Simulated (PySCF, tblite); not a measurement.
# C5H9Cl3Ge: geometry, infrared bands and NMR shifts

Aim: predict the infrared bands and NMR shifts of C5H9Cl3Ge (`C=[C]([GeH3])[C@H](C)C(Cl)(Cl)Cl`).

Programs: tblite 0.8.0 and PySCF 2.14.0, with density-fitted response routines of our own. Each step states its level of theory. These are calculated values for one molecule in the gas phase, unless marked as measured. Atoms count from 0, in the outputs and in this text.

**1. The molecule as given**

18 atoms, charge 0, multiplicity 1; geometry from: force field or distance geometry start.

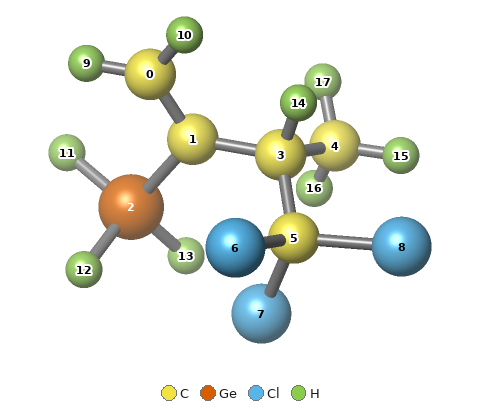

As it starts; carbon yellow, germanium orange, chlorine blue, hydrogen green, atoms numbered.

**2. Geometry optimisation with GFN2-xTB**

Job settings and geometry (Å):

```
{"job": {"kind": "relax", "xc": "GFN2-xTB", "basis": "xTB"}, "charge": 0, "multiplicity": 1}
C      1.474600     1.479200     0.301100
C      0.716400     0.457100    -0.170100
Ge     1.692400    -0.880300    -1.158400
C     -0.745500     0.378100     0.090000
C     -1.056200    -0.859800     0.952800
C     -1.562000     0.350700    -1.172900
Cl    -1.286900     1.831900    -2.150900
Cl    -1.068300    -1.075200    -2.097800
Cl    -3.277900     0.251800    -0.685100
H      2.534600     1.530500     0.110700
H      0.934500     2.245600     0.871700
H      3.127600    -0.941100    -0.613700
H      1.758200    -0.335700    -2.613800
H      0.995900    -2.255200    -1.181000
H     -0.987500     1.286400     0.723500
H     -2.130000    -0.937500     1.183200
H     -0.693700    -1.782000     0.456700
H     -0.434900    -0.738300     1.877600
```

Started as:

```console
$ OMP_NUM_THREADS=1 python probes_run.py task.json out
```

The driver reads the jobs from task.json and runs them one after another.

The program printed:

```text
step      E/eV     max force
  0    -838.81546    2.145
  1    -838.96940    1.475
  2    -839.06656    0.692
  3    -839.13438    0.605
  4    -839.16234    0.385
  5    -839.18564    0.338
  6    -839.20138    0.331
  7    -839.21719    0.257
  8    -839.22594    0.195
  9    -839.23015    0.125
 10    -839.23271    0.104
 11    -839.23525    0.119
 12    -839.23779    0.119
 13    -839.24003    0.114
 14    -839.24205    0.112
 15    -839.24421    0.124
 16    -839.24641    0.115
 17    -839.24816    0.080
 18    -839.24932    0.070
 19    -839.25031    0.074
 20    -839.25157    0.085
 21    -839.25319    0.094
 22    -839.25476    0.079
 23    -839.25590    0.069
 24    -839.25670    0.056
 25    -839.25745    0.058
 26    -839.25826    0.070
 27    -839.25908    0.065
 28    -839.25989    0.085
 29    -839.26081    0.087
 30    -839.26190    0.098
 31    -839.26303    0.102
 32    -839.26408    0.082
 33    -839.26501    0.071
 34    -839.26587    0.087
 35    -839.26665    0.092
 36    -839.26729    0.073
 37    -839.26774    0.051
 38    -839.26809    0.052
 39    -839.26838    0.056
 40    -839.26863    0.049
 41    -839.26884    0.032
 42    -839.26901    0.028
 43    -839.26916    0.038
 44    -839.26930    0.044
 45    -839.26947    0.042
 46    -839.26963    0.035
 47    -839.26980    0.034
 48    -839.26997    0.042
 49    -839.27019    0.054
 50    -839.27051    0.061
 51    -839.27090    0.053
 52    -839.27124    0.039
 53    -839.27150    0.040
 54    -839.27178    0.043
 55    -839.27214    0.062
 56    -839.27262    0.066
 57    -839.27317    0.066
 58    -839.27367    0.048
 59    -839.27406    0.044
 60    -839.27439    0.042
 61    -839.27477    0.060
 62    -839.27526    0.069
 63    -839.27587    0.059
 64    -839.27652    0.057
 65    -839.27708    0.058
 66    -839.27753    0.080
 67    -839.27802    0.082
 68    -839.27858    0.065
 69    -839.27918    0.050
 70    -839.27964    0.048
 71    -839.28032    0.066
 72    -839.28106    0.068
 73    -839.28172    0.051
 74    -839.28209    0.044
 75    -839.28231    0.036
 76    -839.28253    0.034
 77    -839.28275    0.045
 78    -839.28296    0.049
 79    -839.28316    0.038
 80    -839.28337    0.045
 81    -839.28367    0.053
 82    -839.28409    0.091
 83    -839.28462    0.104
 84    -839.28511    0.073
 85    -839.28543    0.035
 86    -839.28561    0.030
 87    -839.28577    0.053
 88    -839.28597    0.065
 89    -839.28618    0.052
 90    -839.28633    0.031
 91    -839.28642    0.027
 92    -839.28649    0.023
 93    -839.28656    0.023
 94    -839.28663    0.022
 95    -839.28666    0.012
 96    -839.28668    0.010
```

Along the way: (not every step is listed)

```csv
step,energy from step 0 (eV),largest force (eV/Å)
0,0.0000,2.1453
1,-0.1539,1.4753
2,-0.2511,0.6920
3,-0.3189,0.6045
4,-0.3469,0.3851
5,-0.3702,0.3377
6,-0.3859,0.3311
7,-0.4017,0.2565
8,-0.4105,0.1954
16,-0.4309,0.1150
24,-0.4412,0.0558
32,-0.4486,0.0822
40,-0.4532,0.0487
48,-0.4545,0.0424
56,-0.4572,0.0661
64,-0.4611,0.0573
72,-0.4656,0.0679
80,-0.4679,0.0455
88,-0.4705,0.0653
91,-0.4710,0.0275
92,-0.4710,0.0230
93,-0.4711,0.0234
94,-0.4712,0.0220
95,-0.4712,0.0124
96,-0.4712,0.0102
```

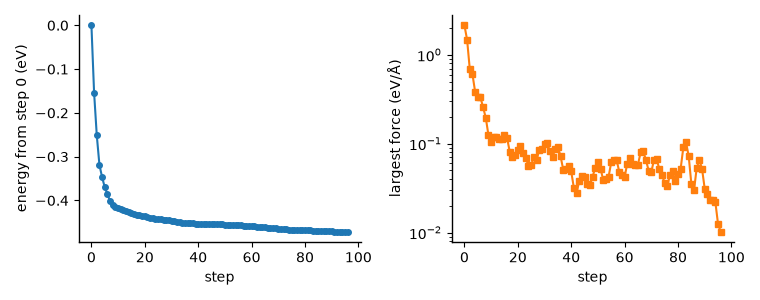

Energy and force, step by step.

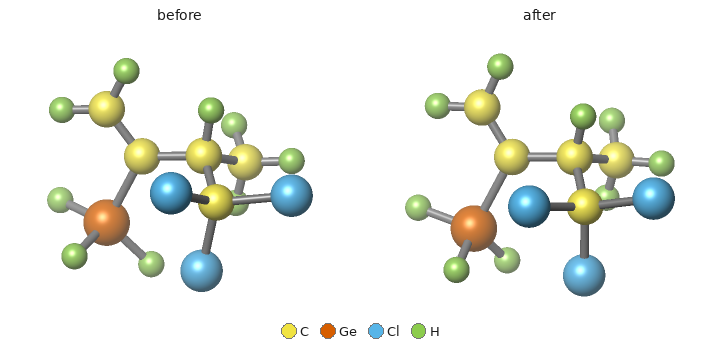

Before and after, at one scale.

Distances of close pairs at the start and the end, largest changes first:

```
   bond  before (Å)  after (Å)  change (Å)
Ge2–H12       1.555      1.490      -0.066
Ge2–H13       1.541      1.494      -0.047
 C3–H14       1.134      1.097      -0.036
Ge2–H11       1.536      1.501      -0.035
 C1–Ge2       1.928      1.963      +0.035
 C4–H17       1.121      1.087      -0.034
  C0–C1       1.357      1.325      -0.032
 C4–H16       1.108      1.088      -0.020
```

The next job starts from the end point, and lists it.

**3. Harmonic vibrations with GFN2-xTB**

Job settings and geometry (Å):

```
{"job": {"kind": "ir", "xc": "GFN2-xTB", "basis": "xTB"}, "charge": 0, "multiplicity": 1}
C      1.451758     1.375205     0.502784
C      0.734402     0.458956    -0.130396
Ge     1.647719    -0.766616    -1.362086
C     -0.747032     0.369069     0.121354
C     -1.063387    -0.813573     1.036342
C     -1.510738     0.283030    -1.192020
Cl    -0.942913     1.553325    -2.299152
Cl    -1.277593    -1.270886    -1.983213
Cl    -3.256709     0.516033    -0.928884
H      2.518604     1.442855     0.364923
H      1.012791     2.092160     1.181501
H      3.109049    -0.539279    -1.106411
H      1.419588    -0.472675    -2.804686
H      1.385835    -2.211886    -1.088686
H     -1.083843     1.291152     0.611787
H     -2.137654    -0.925796     1.160068
H     -0.655004    -1.736167     0.630054
H     -0.613632    -0.638589     2.010306
```

The program printed:

```text
mode    cm-1     km/mol
  1      42.5      0.26
  2      80.0      0.20
  3     110.1      3.40
  4     156.9      3.07
  5     173.1      0.27
  6     193.0      1.40
  7     211.5      0.98
  8     248.3      4.50
  9     253.4      3.67
 10     267.7      1.65
 11     291.1      3.44
 12     315.2      4.62
 13     349.2      1.23
 14     409.4      3.76
 15     448.7     14.45
 16     504.2     17.63
 17     582.0     92.17
 18     585.0     77.87
 19     614.0      8.60
 20     697.4     10.63
 21     713.2     13.97
 22     735.5     12.85
 23     788.3    278.41
 24     865.6    145.64
 25     895.3      2.81
 26     902.8     71.85
 27     915.4     25.71
 28     969.2     20.04
 29    1020.9      0.70
 30    1108.9      9.18
 31    1113.4      1.26
 32    1198.5      1.31
 33    1275.0      1.16
 34    1280.6      0.21
 35    1403.3     20.20
 36    1412.9      3.28
 37    1479.5      4.52
 38    1485.9      6.82
 39    1670.3      0.32
 40    1981.8    153.86
 41    2051.8    461.23
 42    2089.3    383.53
 43    2910.7     23.64
 44    3034.7     14.74
 45    3042.1     20.47
 46    3048.0      7.79
 47    3062.1     32.93
 48    3100.5     24.17
```

Which atoms move in the most intense modes:

```
cm⁻¹  km/mol                         atoms
 582    92.2  H11 39 %, H12 23 %, H13 12 %
 585    77.9   C1 34 %, H13 23 %, H12 11 %
 788   278.4  H12 38 %, H13 37 %, H11 22 %
 866   145.6  H13 43 %, H12 29 %, H11 25 %
 903    71.8  H11 46 %, H12 33 %, H13 20 %
1982   153.9  H11 56 %, H13 29 %, H12 15 %
2052   461.2            H13 49 %, H11 42 %
2089   383.5            H12 76 %, H13 21 %
```

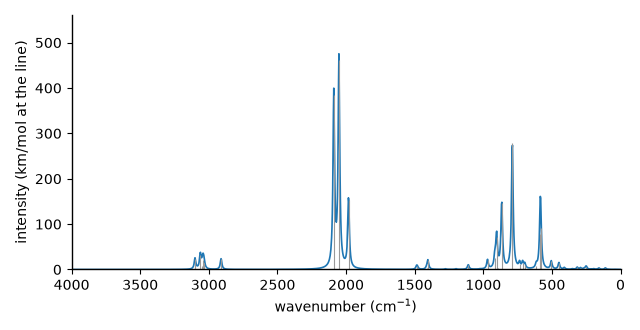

The infrared spectrum from these modes, unscaled. Lines are broadened to a width of 14 cm⁻¹ (Lorentzian).

**4. Nuclear shieldings: PBE0/pcSseg-1**

Same as in step 3 but for these lines:

```diff
@@ -1,2 +1,2 @@
-{"job": {"kind": "ir", "xc": "GFN2-xTB", "basis": "xTB"}, "charge": 0, "multiplicity": 1}
+{"job": {"kind": "nmr", "xc": "PBE0", "basis": "pcSseg-1"}, "charge": 0, "multiplicity": 1}
 C      1.451758     1.375205     0.502784
```

With the program's defaults for keys left out, this is: GIAO PBE0/pcSseg-1 NMR shielding, non-relativistic, gas phase.

The program printed:

```text
coarse grid: 74512 points
cycle   1  E = -3652.1115282397  dE =  5.097e-01  |g| = 1.033e+00  |ddm| = 4.164e+00
cycle   2  E = -3651.9111546023  dE =  2.004e-01  |g| = 1.393e+00  |ddm| = 1.695e+00
cycle   3  E = -3652.2286114460  dE = -3.175e-01  |g| = 2.753e-01  |ddm| = 1.361e+00
cycle   4  E = -3652.2441301988  dE = -1.552e-02  |g| = 9.314e-02  |ddm| = 3.718e-01
cycle   5  E = -3652.2457388562  dE = -1.609e-03  |g| = 2.745e-02  |ddm| = 1.082e-01
cycle   6  E = -3652.2459170265  dE = -1.782e-04  |g| = 6.396e-03  |ddm| = 2.731e-02
cycle   7  E = -3652.2459257997  dE = -8.773e-06  |g| = 1.551e-03  |ddm| = 7.813e-03
final grid: 152664 points
cycle   8  E = -3652.2459187566  dE =  1.953e-07  |g| = 1.931e-03  |ddm| = 5.273e-03
cycle   9  E = -3652.2459177524  dE =  1.004e-06  |g| = 2.812e-03  |ddm| = 4.873e-03
cycle  10  E = -3652.2459196431  dE = -1.891e-06  |g| = 3.988e-04  |ddm| = 2.732e-03
cycle  11  E = -3652.2459196806  dE = -3.754e-08  |g| = 7.370e-05  |ddm| = 4.379e-04
cycle  12  E = -3652.2459196818  dE = -1.171e-09  |g| = 1.515e-05  |ddm| = 9.250e-05
cycle  13  E = -3652.2459196819  dE = -6.366e-11  |g| = 3.563e-06  |ddm| = 1.858e-05
converged SCF energy = -3652.2459196819

GIAO shielding tensors (ppm)
atom      isotropic    diamagn.    paramagn.     s11        s22        s33       span
  0 C       48.746     250.252    -201.506    -64.630     67.051    143.818    208.448
  1 C       30.881     260.985    -230.104    -83.395     19.385    156.654    240.050
  2 Ge    1548.148    2752.051   -1203.903   1423.526   1567.388   1653.529    230.003
  3 C      119.528     241.921    -122.393    101.628    119.213    137.743     36.115
  4 C      164.874     245.072     -80.198    148.746    160.974    184.902     36.155
  5 C       60.993     242.752    -181.759     53.280     63.728     65.970     12.690
  6 Cl     471.812    1145.473    -673.661    169.414    340.915    905.107    735.692
  7 Cl     542.739    1145.957    -603.217    261.954    503.156    863.108    601.155
  8 Cl     483.678    1145.186    -661.508    134.006    351.845    965.183    831.177
  9 H       25.803      29.866      -4.064     22.298     23.356     31.755      9.457
 10 H       25.496      30.451      -4.955     21.258     24.265     30.966      9.709
 11 H       28.134      28.386      -0.253     20.949     22.790     40.663     19.713
 12 H       27.352      28.008      -0.656     19.427     25.362     37.268     17.841
 13 H       27.417      27.630      -0.213     19.966     24.663     37.621     17.654
 14 H       28.521      30.813      -2.292     26.014     27.805     31.744      5.730
 15 H       30.027      28.406       1.622     24.453     29.450     36.179     11.726
 16 H       30.141      28.455       1.686     25.988     30.768     33.667      7.679
 17 H       30.624      29.140       1.484     25.998     27.990     37.885     11.887
```

It took 4 min on 1 thread of Intel Xeon at 2.50GHz, shared host; peak memory 1.2 GiB.

The references, computed at this level on geometries of the same kind, shield at (ppm): 1H TMS 31.72, 13C TMS 186.9, 73Ge GeMe4 1331, 35Cl HCl 950. Their shielding less the atom's gives the shift. The references are single molecules in the gas phase. Atoms listed in one row are averaged.

| atoms | environment | σ (ppm) | δ (ppm) |
| --- | --- | --- | --- |
| C1 | fully substituted alkene carbon | 30.9 | 156.0 |
| C0 | terminal =CH2 carbon | 48.7 | 138.2 |
| C5 | fully substituted sp3 carbon bonded to 3 Cl | 61.0 | 125.9 |
| C3 | allylic sp3 CH | 119.5 | 67.4 |
| C4 | methyl carbon | 164.9 | 22.1 |
| H10 | hydrogen on a terminal =CH2 carbon | 25.50 | 6.22 |
| H9 | hydrogen on a terminal =CH2 carbon | 25.80 | 5.91 |
| H11, H12, H13 | hydrogen on a germanium bonded to C | 27.63 | 4.08 |
| H14 | hydrogen on an allylic sp3 CH | 28.52 | 3.20 |
| H15, H16, H17 | hydrogen on a methyl carbon | 30.26 | 1.45 |
| Ge2 | germanium bonded to C, 3 H | 1548 | -217 |
| Cl6, Cl7, Cl8 | chlorine bonded to C | 499 | 450 |

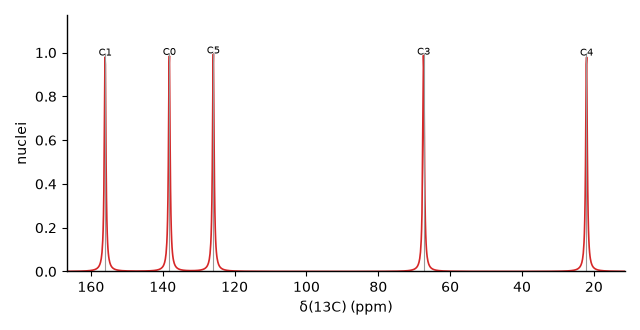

13C lines at the computed shifts, without couplings. Lines are broadened to a width of 0.54 ppm (Lorentzian).

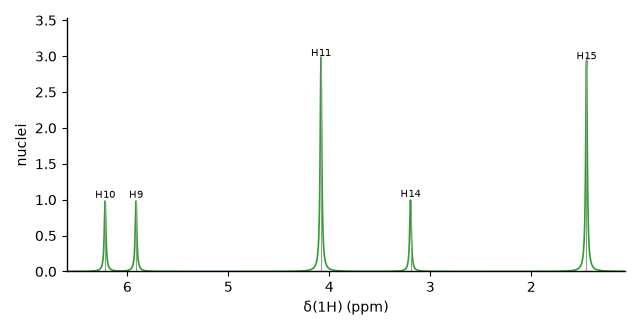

1H lines at the computed shifts, without couplings. Lines are broadened to a width of 0.02 ppm (Lorentzian).

Charges from the same density, by scheme (e):

```csv
atoms,Mulliken,IAO,Hirshfeld,ESP fit
C0,-0.04,-0.29,-0.09,-0.40
C1,-0.54,-0.22,-0.08,-0.03
Ge2,0.34,0.45,0.25,0.26
C3,-0.16,-0.11,-0.05,0.23
C4,-0.15,-0.42,-0.13,-0.56
C5,-0.36,0.02,0.10,-0.76
"Cl6, Cl7, Cl8",0.06,-0.03,0.00,0.14
```

Mulliken charges:

C0 -0.04; C1 -0.54; Ge2 0.34; C3 -0.16; C4 -0.15; C5 -0.36; Cl6 0.06; Cl7 0.06; Cl8 0.05; H9 0.12; H10 0.11; H11 -0.03; H12 0.02; H13 0.00; H14 0.15; H15 0.13; H16 0.13; H17 0.13

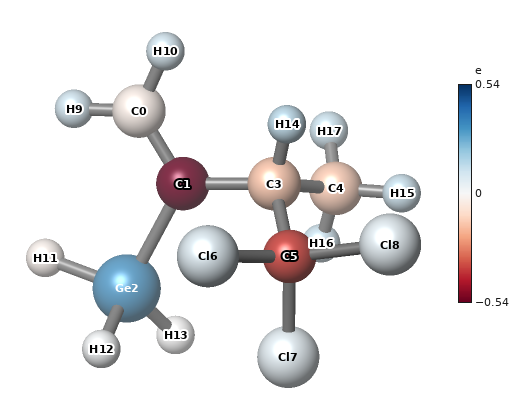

Mulliken charges, as colours on the atoms.

Mayer bond orders: C0–C1 2.01, C1–Ge2 0.80, C1–C3 0.96, C3–C4 1.02, C3–C5 0.87, C5–Cl6 1.06, C5–Cl7 1.03, C5–Cl8 1.06.

Orbitals, density, ELF and potential are computed afterwards from the orbital file.

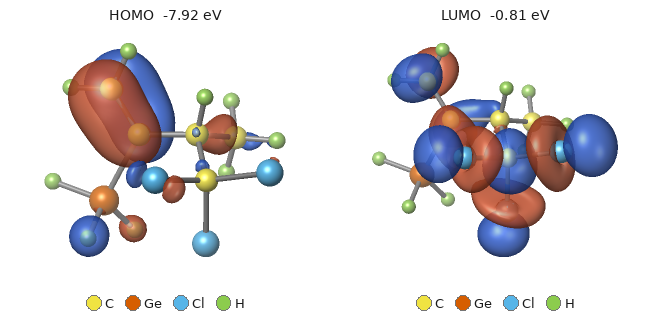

PBE0/pcSseg-1 orbitals near the gap, drawn at the value that encloses 70 % of each; the two colours are the two signs.

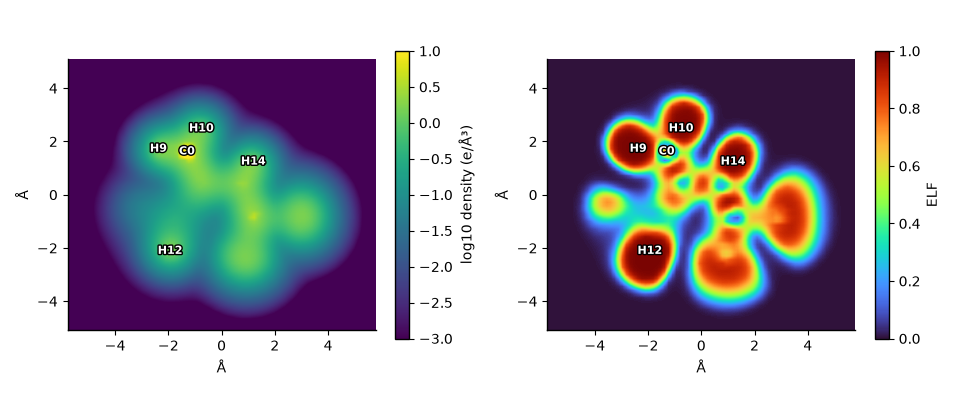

Density (left) and ELF (right) in a plane through or near 5 of the atoms.

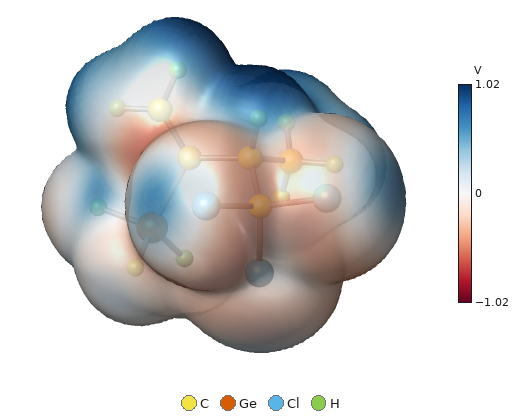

Electrostatic potential on the surface of density 0.002 e/bohr³; red is low, blue high. It runs from -0.48 V near Cl6 to 1.02 V near H14.

**5. Outcome**

```
                                                                quantity                                value
                               strongest single infrared mode (GFN2-xTB)                2052 cm⁻¹, 461 km/mol
                                            zero-point energy (GFN2-xTB)                        74.5 kcal/mol
                                  13C shifts against TMS (PBE0/pcSseg-1)  156.0, 138.2, 125.9, 67.4, 22.1 ppm
  1H shifts against TMS (PBE0/pcSseg-1, means over atoms taken as alike)     6.22, 5.91, 4.08, 3.20, 1.45 ppm
                               73Ge shifts against GeMe4 (PBE0/pcSseg-1)                             -217 ppm
35Cl shifts against HCl (PBE0/pcSseg-1, means over atoms taken as alike)                              450 ppm
                                   surface potential, least and greatest                   -0.48 V and 1.02 V
```

**Reading.** Relaxing lowered the energy by 0.471 eV in 96 steps; the close pair that moved most is Ge2–H12, from 1.555 to 1.490 Å. No mode is imaginary among the 48: a minimum at this level. The strongest single mode, at 2052 cm⁻¹, moves mainly H13 and H11. GFN2-xTB is a fitted tight-binding method: band positions and strengths are rough. Its intensities can rank the bands wrongly. C5 stands next to heavy halogen, whose spin-orbit shielding this run leaves out, so the computed shift lies too far downfield, most of all for carbon beside Br or I. The most deshielded carbon is C1 (fully substituted alkene carbon), at 156.0 ppm: the olefinic region. At PBE0/pcSseg-1: Shielding is most anisotropic at Cl6, Cl7, Cl8 (span 723 ppm, paramagnetic term -646 ppm). By nearest atom (PBE0/pcSseg-1), the HOMO sits on C0, C1 about 34 % each and the LUMO on C5 22 %; Cl8 21 %. Spin-orbit coupling is left out, which matters for shieldings and couplings at and beside the heavy atoms.
